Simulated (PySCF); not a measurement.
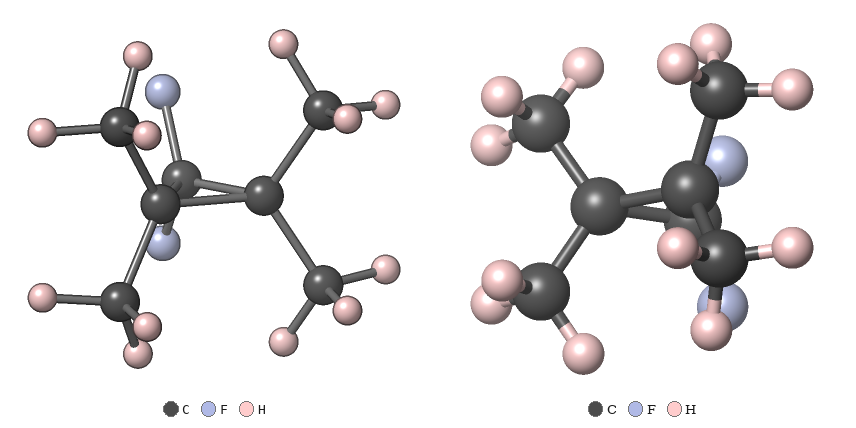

Both panels show the same species.

Computed geometry: GFN2-xTB optimisation. No frequency run is at hand to confirm it as a minimum.

Question: Give the formula.

Answer: C₇H₁₂F₂, 21 atoms: 7 carbon, 12 hydrogen and 2 fluorine.

Question: Name some functional groups or characteristic bonds that it holds.

Answer: Among them: C–F bond.

Question: Describe its rings.

Answer: Independent rings (smallest set): 1 of 3 members.

Question: What is its SMILES?

Answer: CC1(C)C(C)(C)C1(F)F

More results for the same structure follow; atom numbers are the same in all pictures, views and colours differ.

**Electronic properties**

No frequency run is at hand to confirm it as a minimum. Method: PBE0/pcSseg-1, gas phase (PySCF 2.14.0).

What does the calculation give?

- dipole moment: 2.38 D
- HOMO energy (Kohn–Sham orbital): −7.52 eV
- LUMO energy (Kohn–Sham orbital): 1.19 eV
- HOMO–LUMO gap: 8.71 eV

**NMR shielding**

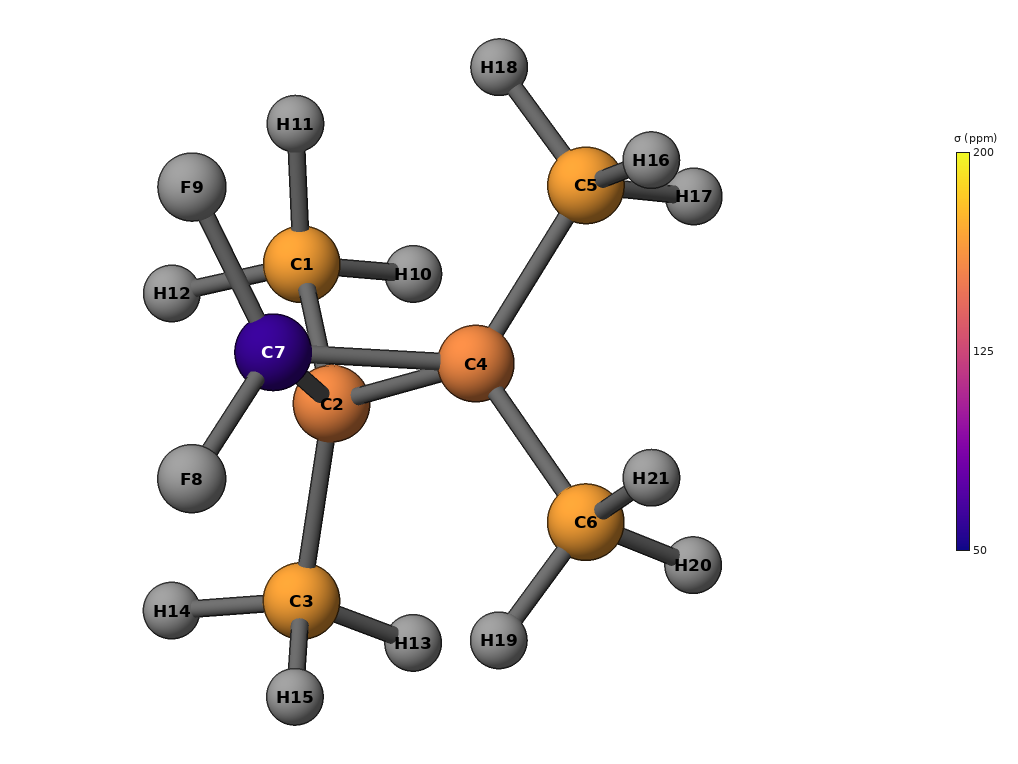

Atoms are coloured by their isotropic NMR shieldings (C only, the others grey). No frequency run is at hand to confirm it as a minimum. Method: GIAO PBE0/pcSseg-1 NMR shielding, non-relativistic, gas phase (PySCF 2.14.0).

Question: Which C atom is the most shielded (lowest chemical shift)?

Answer: C1, C3, C5, C6 (168.8 to 168.9 ppm).

Question: Which C atom is the least shielded (highest chemical shift)?

Answer: C7 (62.7 ppm).

Question: How wide is the range of C shifts?

Answer: 106.2 ppm.

Give the isotropic NMR shieldings of the C atoms atom by atom.

```json
{"atom": "C1", "σ (ppm)": "168.9"}
{"atom": "C2", "σ (ppm)": "158.9"}
{"atom": "C3", "σ (ppm)": "168.8"}
{"atom": "C4", "σ (ppm)": "158.9"}
{"atom": "C5", "σ (ppm)": "168.8"}
{"atom": "C6", "σ (ppm)": "168.8"}
{"atom": "C7", "σ (ppm)": "62.7"}
```

**Charges**

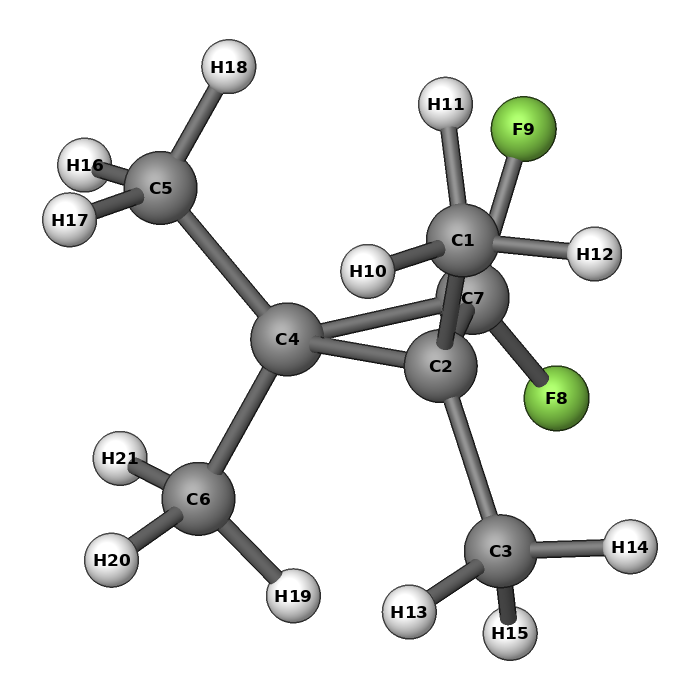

The questions are on Hirshfeld charges. No frequency run is at hand to confirm it as a minimum. Properties computed with PBE0/pcSseg-1, gas phase (PySCF 2.14.0).

Question: Which atom carries the highest charge (most positive or least negative)?

Answer: C7 (0.16 e).

Question: And the lowest?

Answer: C1, C3, C5, C6 (−0.12 e).

List the Hirshfeld charges.

```tsv
atom	value (e)
C1	−0.12
C2	−0.01
C3	−0.12
C4	−0.01
C5	−0.12
C6	−0.12
C7	0.16
F8	−0.09
F9	−0.09
H10	0.04
H11	0.04
H12	0.04
H13	0.04
H14	0.04
H15	0.04
H16	0.04
H17	0.04
H18	0.04
H19	0.04
H20	0.04
H21	0.04
```

The PBE0/pcSseg-1 NMR shielding run behind this (21 atoms in its input) took 39 s (wall time) on one thread (processor not recorded).
